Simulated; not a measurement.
**PSe: ladder of basis sets in Python**

A script is to give a ladder of basis sets; the system is PSe.

Program: the Python package of the program. The levels of theory stand in the script. These are calculated values, not measurements.

## Step 1: The structure

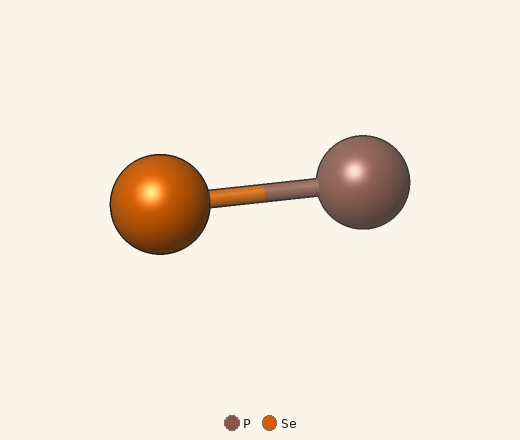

The structure that the script starts from, seen from a chosen angle (phosphorus brown, selenium orange).

No structure file is read: the coordinates are typed or built in the script.

## Step 2: Script

run_basis.py reads:

```python
# -*- coding: utf-8 -*-
"""How the energy of PSe converges with the basis."""

import warnings

import dft as az

SETTINGS = {
    "xc": "b3lyp",
}

GEOMETRY = """
P     0.00000    0.00000    0.00000
Se    0.00000    0.00000    2.18000
"""


def main():
    warnings.simplefilter("ignore", az.DeckWarning)

    molecule = az.Crystal.molecule()
    for line in GEOMETRY.strip().splitlines():
        symbol, *xyz = line.split()
        molecule = molecule.atom(symbol, [float(v) for v in xyz])

    calc = (
        molecule.calculation()
        .functional(SETTINGS["xc"])
        .spin("collinear", total=1)
    )

    energies = {}
    for basis in ["def2-SVP", "def2-SVPD", "def2-TZVP", "def2-TZVPP"]:
        summary = calc.basis(gaussian=basis).run().report
        size = summary["n_frozen"] + summary["n_occupied"][0] + summary["n_virtual"][0]
        energies[basis] = (summary["reference_energy_ev"] / 27.211386246, summary["free_energy_ev"] / 27.211386246)
        print(f"{basis:14s} {size:4d} orbitals  reference {energies[basis][0]:14.6f} Ha  total {energies[basis][1]:14.6f} Ha")

    last = energies["def2-TZVPP"][1]
    for basis, (_, total) in energies.items():
        print(f"{basis:14s} lies {27.211386 * (total - last):9.4f} eV above def2-TZVPP")


if __name__ == "__main__":
    main()
```

## Step 3: Running it

Run with:

```
> python run_basis.py
```

The program printed:

```text
def2-SVP         50 orbitals  reference   -2742.530073 Ha  total   -2742.530073 Ha
def2-SVPD        65 orbitals  reference   -2742.536256 Ha  total   -2742.536256 Ha
def2-TZVP        85 orbitals  reference   -2742.942539 Ha  total   -2742.942539 Ha
def2-TZVPP       90 orbitals  reference   -2742.942575 Ha  total   -2742.942575 Ha
def2-SVP       lies   11.2248 eV above def2-TZVPP
def2-SVPD      lies   11.0565 eV above def2-TZVPP
def2-TZVP      lies    0.0010 eV above def2-TZVPP
def2-TZVPP     lies    0.0000 eV above def2-TZVPP
```

Run time: 22 s. Hardware: 1 thread of Arm Neoverse V1, shared host; peak memory 0.25 GiB.

Lines on the test bed's own set-up are left out of the output.

A comment line of the script is reworded here; the code is as run.

## Step 4: The runs side by side

From the records of these 4 runs:

```
run       basis  energy (eV)  <S²>  SCF cycles  CPU time (s)
  1    def2-SVP  -74628.0451  0.76          40           2.8
  2   def2-SVPD  -74628.2133  0.76          48           5.1
  3   def2-TZVP  -74639.2689  0.76          44           6.7
  4  def2-TZVPP  -74639.2699  0.76          41             7
```

## Step 5: What came out

| quantity | value |
| --- | --- |
| runs compared | 4 |
| change of the total from set to set | -0.168, -11.056, -0.001 eV |

**Reading.** Against def2-SVP: def2-SVPD -6.2 mHa, def2-TZVP -412.5 mHa and def2-TZVPP -412.5 mHa. The last step alone is -0.04 mHa (these two sets differ little on atoms other than hydrogen). From the first set to the last the time grows from 2.8 to 7.0 s. Caveats:
- The drop along the ladder measures the basis error, and is no property of the molecule.
- The geometry is a force-field or estimated start, not a minimum of this method, and the last set is no limit. Much of the fall in a total is atomic energy, which cancels in bond and reaction energies.
- The species is open-shell (spin multiplicity 2).
- b3lyp holds the VWN-RPA fit, as in Gaussian; the form of ORCA and Turbomole is b3lyp5.
- The spin state was assumed, and another may lie lower.
